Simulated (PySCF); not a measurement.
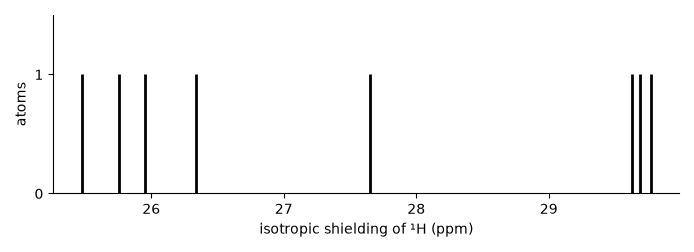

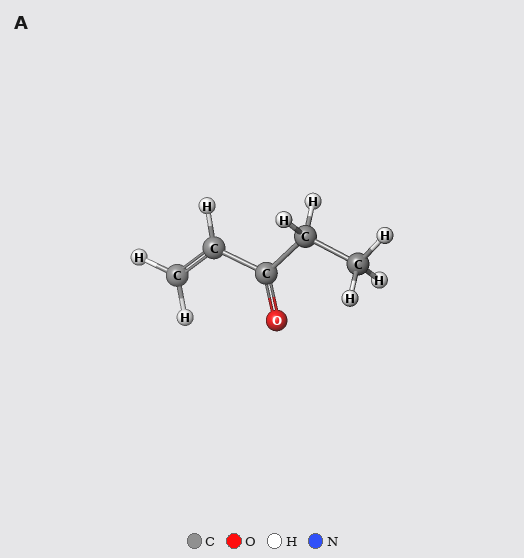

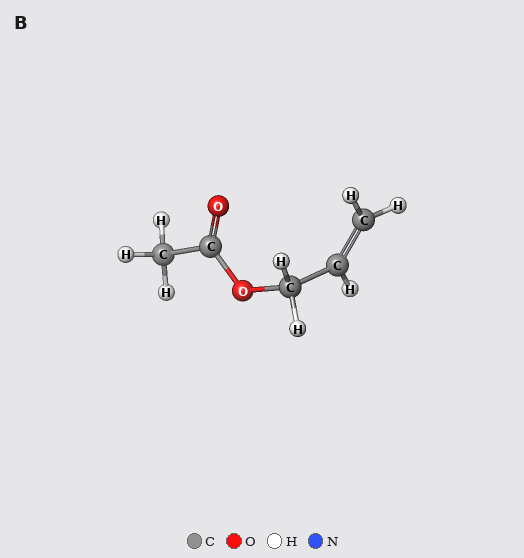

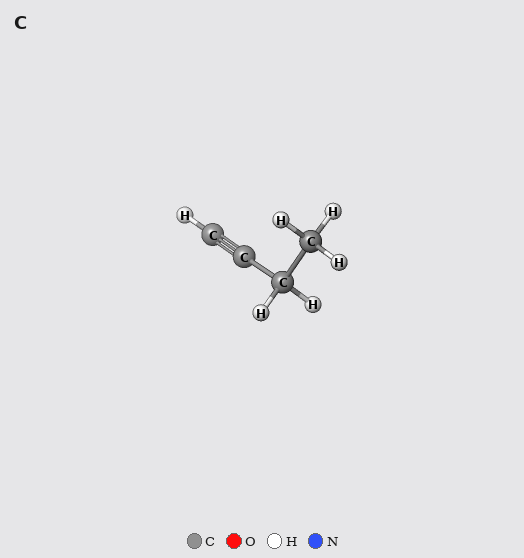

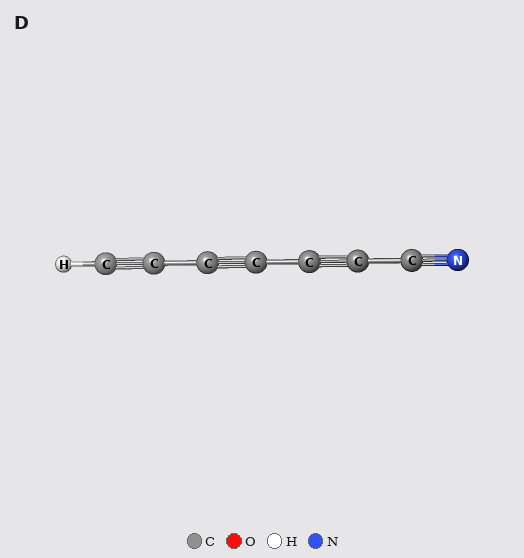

The sticks are computed shieldings of one of the molecules, for one fixed geometry (PBE0-D3(BJ)/def2-TZVP) with near-equal lines merged to their mean. Low shielding means a high chemical shift. Method: GIAO ωB97X-D/pcSseg-2 NMR shielding, non-relativistic, gas phase (PySCF 2.14.0).

**Which molecule gives this pattern?**

B, `C=CCOC(C)=O`. Its 8 H atoms give lines at 25.47, 25.75, 25.95, 26.34, 27.65, 29.63, 29.69, 29.77 ppm.

Cost: 4 timed runs behind this (wB97X-D/pcSseg-2 NMR shielding; inputs of 9 to 15 atoms) took 19 to 65 s of wall time each, on one thread of Arm Neoverse V2 or Intel Xeon 6975P-C. The hosts were shared with other jobs, which can slow a run.
